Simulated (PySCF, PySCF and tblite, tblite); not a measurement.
# C6H8O2: a path driven as rotation about a bond, and NMR exchange

Aim: the barrier and rate of rotation about a bond in C6H8O2 (`C=C/C(O)=C/C(C)=O`), and what it does to NMR lines.

Computed with tblite 0.8.0 (tight binding) and PySCF 2.14.0 (DFT, with response routines of our own); each step states its level. Atoms count from 0 throughout.

### Step 1. The molecule as given

16 atoms, charge 0, multiplicity 1; geometry from: force field or distance geometry start.

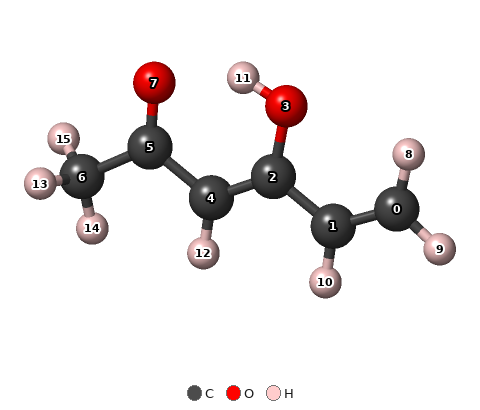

The starting geometry (carbon dark grey, oxygen red, hydrogen pink), atoms numbered.

### Step 2. GFN2-xTB relaxation, start minimum

What the job is given:

```
{"job": {"xc": "GFN2-xTB", "basis": "xTB", "kind": "relax"}, "charge": 0, "multiplicity": 1}
C     -3.187100    -0.528300     0.507000
C     -1.929700    -0.853600     0.234600
C     -0.820300     0.077100     0.103300
O     -1.181000     1.413800     0.247300
C      0.421200    -0.328900    -0.157600
C      1.543900     0.631600    -0.315900
C      2.911200     0.070500    -0.618400
O      1.363900     1.849000    -0.206800
H     -3.495300     0.506100     0.636800
H     -3.966800    -1.287600     0.606300
H     -1.693500    -1.916000     0.126800
H     -0.375300     1.947900     0.134700
H      0.653900    -1.376300    -0.272400
H      3.150500     0.236200    -1.670800
H      2.947800    -0.996200    -0.403400
H      3.649000     0.563500     0.031300
```

Command:

```console
> OMP_NUM_THREADS=1 python ens_run.py task.json out
```

This one command runs the whole study; its stages follow in the order run.

Output:

```text
step      E/eV     max force
  0    -680.39610    3.015
  1    -680.50683    1.426
  2    -680.53620    0.364
  3    -680.54454    0.309
  4    -680.55251    0.275
  5    -680.55779    0.180
  6    -680.56023    0.161
  7    -680.56329    0.108
  8    -680.56467    0.098
  9    -680.56614    0.113
 10    -680.56757    0.125
 11    -680.56876    0.098
 12    -680.56935    0.052
 13    -680.56961    0.042
 14    -680.56980    0.047
 15    -680.56996    0.032
 16    -680.57007    0.022
 17    -680.57015    0.022
 18    -680.57026    0.027
 19    -680.57037    0.029
 20    -680.57049    0.028
 21    -680.57061    0.032
 22    -680.57075    0.038
 23    -680.57095    0.039
 24    -680.57115    0.036
 25    -680.57134    0.034
 26    -680.57151    0.031
 27    -680.57168    0.033
 28    -680.57184    0.034
 29    -680.57196    0.024
 30    -680.57203    0.019
 31    -680.57209    0.017
 32    -680.57215    0.020
 33    -680.57221    0.020
 34    -680.57227    0.021
 35    -680.57235    0.021
 36    -680.57245    0.024
 37    -680.57257    0.031
 38    -680.57270    0.031
 39    -680.57284    0.028
 40    -680.57299    0.032
 41    -680.57321    0.037
 42    -680.57352    0.046
 43    -680.57392    0.056
 44    -680.57447    0.081
 45    -680.57536    0.098
 46    -680.57652    0.126
 47    -680.57297    0.402
 48    -680.57842    0.072
 49    -680.57907    0.055
 50    -680.58074    0.128
 51    -680.58142    0.086
 52    -680.58332    0.081
 53    -680.58442    0.066
 54    -680.58509    0.130
 55    -680.58614    0.096
 56    -680.58694    0.075
 57    -680.58775    0.068
 58    -680.58836    0.071
 59    -680.58910    0.055
 60    -680.58929    0.112
 61    -680.58973    0.057
 62    -680.58997    0.044
 63    -680.59030    0.050
 64    -680.59043    0.039
 65    -680.59059    0.024
 66    -680.59069    0.018
 67    -680.59074    0.014
 68    -680.59078    0.018
 69    -680.59081    0.013
 70    -680.59084    0.013
 71    -680.59087    0.015
 72    -680.59090    0.014
 73    -680.59095    0.010
 74    -680.59097    0.008
 75    -680.59099    0.009
 76    -680.59100    0.010
 77    -680.59102    0.010
 78    -680.59103    0.012
 79    -680.59105    0.013
 80    -680.59106    0.011
 81    -680.59107    0.008
 82    -680.59108    0.007
 83    -680.59108    0.004
 84    -680.59109    0.004
 85    -680.59109    0.003
 86    -680.59109    0.004
 87    -680.59109    0.004
 88    -680.59109    0.004
 89    -680.59110    0.004
 90    -680.59110    0.004
 91    -680.59110    0.005
 92    -680.59111    0.005
 93    -680.59111    0.007
 94    -680.59111    0.006
 95    -680.59112    0.005
 96    -680.59112    0.004
 97    -680.59112    0.005
 98    -680.59113    0.006
 99    -680.59113    0.007
100    -680.59114    0.005
101    -680.59114    0.004
102    -680.59114    0.004
103    -680.59114    0.004
104    -680.59115    0.004
105    -680.59115    0.004
106    -680.59115    0.002
```

Relaxing gained 0.195 eV and moved the atoms by 0.32 Å on average (rms).

### Step 3. Relaxed scan, rotation

What the job is given:

```
{"job": {"xc": "GFN2-xTB", "basis": "xTB", "coordinate": [["t", [1, 2, 3, 11], 0.5], ["t", [4, 2, 3, 11], 0.5]], "kind": "drive"}, "charge": 0, "multiplicity": 1}
C     -3.184862    -0.514986     0.448742
C     -1.936888    -0.866296     0.158056
C     -0.834470     0.087824     0.119444
O     -1.126965     1.347702     0.406111
C      0.435612    -0.308692    -0.199895
C      1.522580     0.633341    -0.241600
C      2.874706     0.078049    -0.606683
O      1.368067     1.831816     0.005746
H     -3.429080     0.509965     0.671519
H     -3.988164    -1.230567     0.471912
H     -1.675101    -1.889584    -0.068924
H     -0.276131     1.867501     0.335171
H      0.635341    -1.341805    -0.426800
H      2.829242    -0.381800    -1.591927
H      3.163434    -0.686859     0.111552
H      3.615080     0.873336    -0.609752
```

Output:

```text
point  coordinate     E/eV
  0    -75.700     -680.54913
  1    -61.300     -680.43154
  2    -46.500     -680.26532
  3    -31.300     -680.09377
  4    -15.900     -679.95923
  5     -0.400     -679.88081
  6     15.200     -679.87056
  7     30.500     -679.90537
  8     45.600     -679.96174
  9     60.500     -680.01780
 10     75.200     -680.05471
 11     90.000     -680.06757
```

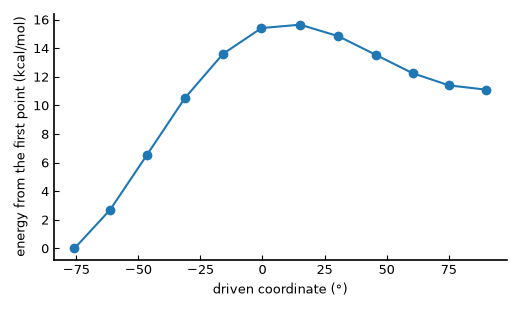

Energy along the scan.

### Step 4. Nudged elastic band, leg 1

The job, as its differences from that of step 3:

```diff
@@ -1,2 +1,2 @@
-{"job": {"xc": "GFN2-xTB", "basis": "xTB", "coordinate": [["t", [1, 2, 3, 11], 0.5], ["t", [4, 2, 3, 11], 0.5]], "kind": "drive"}, "charge": 0, "multiplicity": 1}
+{"job": {"xc": "GFN2-xTB", "basis": "xTB", "kind": "neb"}, "charge": 0, "multiplicity": 1}
 C     -3.184862    -0.514986     0.448742
```

Output:

```text
image   E - E0 / eV
  0       0.0000
  1       0.0903
  2       0.4404
  3       0.7234
  4       0.6512
  5       0.5371
  6       0.5209
```

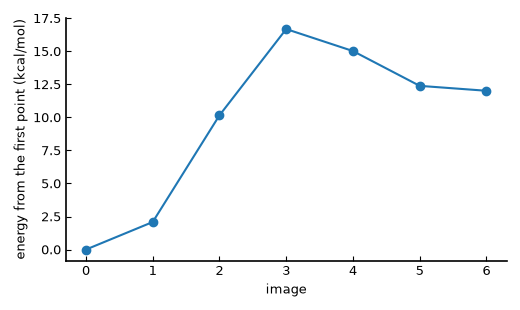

Energy along the band.

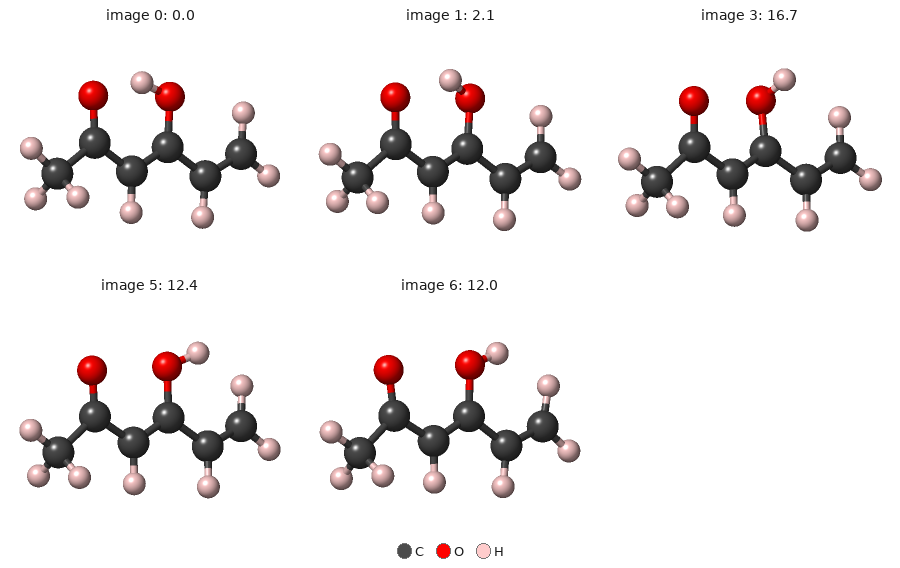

Images along the band, with energies in kcal/mol.

### Step 5. Saddle search, leg 1

What the job is given:

```
{"job": {"xc": "GFN2-xTB", "basis": "xTB", "kind": "saddle"}, "charge": 0, "multiplicity": 1}
C     -3.117255    -0.487160     0.534982
C     -1.875859    -0.819700     0.190207
C     -0.750504     0.105125     0.268314
O     -0.982710     1.323571     0.833015
C      0.485795    -0.255743    -0.139115
C      1.625998     0.665630    -0.223350
C      2.944500    -0.016054    -0.513507
O      1.529483     1.868800    -0.121577
H     -3.346712     0.492708     0.920413
H     -3.936809    -1.178762     0.453156
H     -1.648109    -1.805604    -0.187357
H     -1.370157     1.941664     0.207097
H      0.654997    -1.272619    -0.458899
H      2.891537    -0.516281    -1.478744
H      3.151703    -0.764772     0.247847
H      3.744103     0.719198    -0.532480
```

Output:

```text
step      E/eV     max force
  0    -679.86776   0.0567
  1    -679.87050   0.1161
  2    -679.86925   0.0197
  3    -679.87055   0.0531
  4    -679.86986   0.0120
  5    -679.87052   0.0133
  6    -679.87111   0.0081
  7    -679.87163   0.0189
  8    -679.87184   0.0197
  9    -679.87187   0.0014
lowest wavenumbers (cm-1): -513.2 53.6 79.8 120.0 136.6 175.5
```

Point group C1; 1 imaginary mode, 513i cm⁻¹, carried by H11. Steps downhill from it reached both ends.

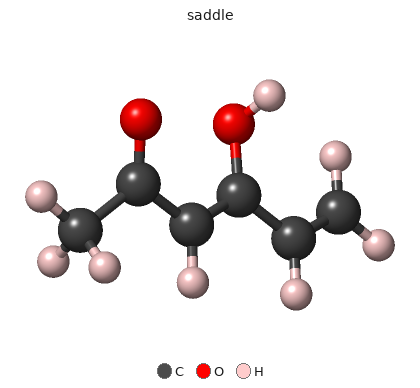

The saddle point.

### Step 6. Shieldings, start: PBE0/pcSseg-1

What the job is given:

```
{"job": {"kind": "nmr", "xc": "PBE0", "basis": "pcSseg-1", "pop": false}, "charge": 0, "multiplicity": 1}
C     -3.184862    -0.514986     0.448742
C     -1.936888    -0.866296     0.158056
C     -0.834470     0.087824     0.119444
O     -1.126965     1.347702     0.406111
C      0.435612    -0.308692    -0.199895
C      1.522580     0.633341    -0.241600
C      2.874706     0.078049    -0.606683
O      1.368067     1.831816     0.005746
H     -3.429080     0.509965     0.671519
H     -3.988164    -1.230567     0.471912
H     -1.675101    -1.889584    -0.068924
H     -0.276131     1.867501     0.335171
H      0.635341    -1.341805    -0.426800
H      2.829242    -0.381800    -1.591927
H      3.163434    -0.686859     0.111552
H      3.615080     0.873336    -0.609752
```

Output:

```text
coarse grid: 13648 points
cycle   1  E = -383.1780718137  dE =  1.288e+00  |g| = 9.060e-01  |ddm| = 3.659e+00
cycle   2  E = -382.8037470665  dE =  3.743e-01  |g| = 1.658e+00  |ddm| = 2.365e+00
cycle   3  E = -383.3225999180  dE = -5.189e-01  |g| = 2.560e-01  |ddm| = 1.882e+00
cycle   4  E = -383.3364941544  dE = -1.389e-02  |g| = 6.902e-02  |ddm| = 2.621e-01
cycle   5  E = -383.3371972148  dE = -7.031e-04  |g| = 2.985e-02  |ddm| = 6.220e-02
cycle   6  E = -383.3373693380  dE = -1.721e-04  |g| = 6.708e-03  |ddm| = 2.689e-02
cycle   7  E = -383.3373765608  dE = -7.223e-06  |g| = 2.817e-03  |ddm| = 6.937e-03
final grid: 132640 points
cycle   8  E = -383.4034889784  dE = -1.850e-05  |g| = 1.524e-02  |ddm| = 3.808e-02
cycle   9  E = -383.4033677270  dE =  1.213e-04  |g| = 2.902e-02  |ddm| = 3.530e-02
cycle  10  E = -383.4035338272  dE = -1.661e-04  |g| = 2.197e-03  |ddm| = 2.537e-02
cycle  11  E = -383.4035348333  dE = -1.006e-06  |g| = 4.917e-04  |ddm| = 2.032e-03
cycle  12  E = -383.4035348725  dE = -3.916e-08  |g| = 1.886e-04  |ddm| = 5.241e-04
cycle  13  E = -383.4035348791  dE = -6.669e-09  |g| = 6.218e-05  |ddm| = 2.016e-04
cycle  14  E = -383.4035348800  dE = -8.833e-10  |g| = 1.746e-05  |ddm| = 7.030e-05
converged SCF energy = -383.4035348800

GIAO shielding tensors (ppm)
atom      isotropic    diamagn.    paramagn.     s11        s22        s33       span
  0 C       52.169     252.062    -199.892    -69.544     47.466    178.585    248.129
  1 C       46.646     255.618    -208.972    -67.513     64.627    142.822    210.335
  2 C        9.674     252.186    -242.512    -82.344      0.264    111.100    193.444
  3 O      180.429     395.303    -214.874     30.229    172.808    338.251    308.022
  4 C       82.040     262.759    -180.719     -9.048    110.311    144.858    153.906
  5 C      -19.536     248.435    -267.971    -94.759    -67.142    103.293    198.052
  6 C      155.103     251.127     -96.024    133.087    141.459    190.764     57.677
  7 O     -184.405     405.192    -589.597   -590.831   -298.078    335.695    926.525
  8 H       24.910      30.706      -5.796     21.547     23.569     29.613      8.066
  9 H       25.607      27.366      -1.758     22.828     25.316     28.678      5.850
 10 H       25.503      32.145      -6.642     23.502     23.781     29.225      5.723
 11 H       17.489      32.709     -15.220      4.481     16.007     31.979     27.497
 12 H       26.335      36.933     -10.599     23.459     24.468     31.076      7.617
 13 H       29.333      29.263       0.071     26.154     28.806     33.040      6.886
 14 H       29.331      29.378      -0.047     26.157     28.793     33.042      6.885
 15 H       29.732      27.822       1.910     26.333     28.195     34.667      8.334
```

Run time: 21 s. Hardware: 1 thread of Intel Xeon Platinum 8375C at 2.90GHz, shared host; peak memory 0.79 GiB.

In short: HOMO -6.96 eV, LUMO -1.95 eV; dipole 3.00 D.

(Continued in part 2 of 2.)
